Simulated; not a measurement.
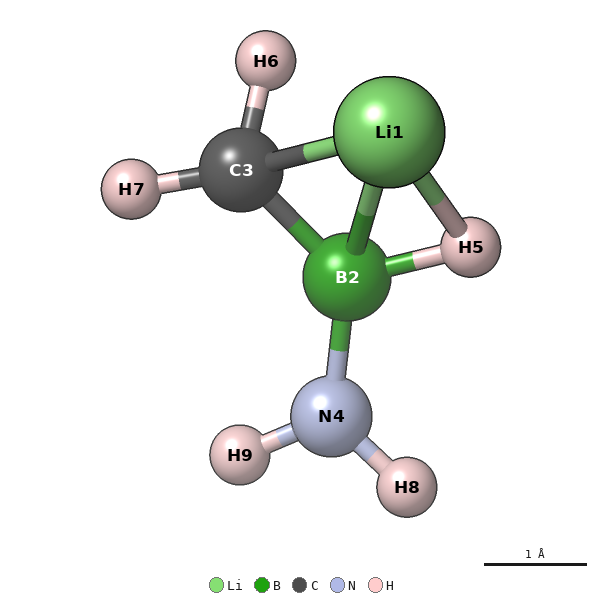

Orthographic view. Depth is shown by fading: the farther an atom, the more it takes the colour of the background. Computed geometry: PBE-D4/def2-SVP optimisation. No frequency run is at hand to confirm it as a minimum.

Give the geometry as a Z-matrix, atoms in numerical order, with these reference atoms: 2 to 1; 3 to 2, 1; 4 to 2, 3, 1; 5 to 2, 4, 3; 6 to 3, 2, 5; 7 to 3, 6, 1; 8 to 4, 2, 5; 9 to 4, 8, 2.

```
Li 
B    1   2.130
C    2   1.502   1    62.4
N    2   1.427   3   130.1   1   144.9
H    2   1.276   4   112.2   3   172.3
H    3   1.120   2   119.0   5    39.0
H    3   1.104   6   110.2   1   147.3
H    4   1.017   2   124.1   5     8.1
H    4   1.019   8   113.8   2  -176.0
```

A run of the calculation behind this (9 atoms in its input) took 70 s of wall time on 2 threads of Intel Xeon at 2.5 GHz. The host was shared, so the time is rough. The program was a development build.
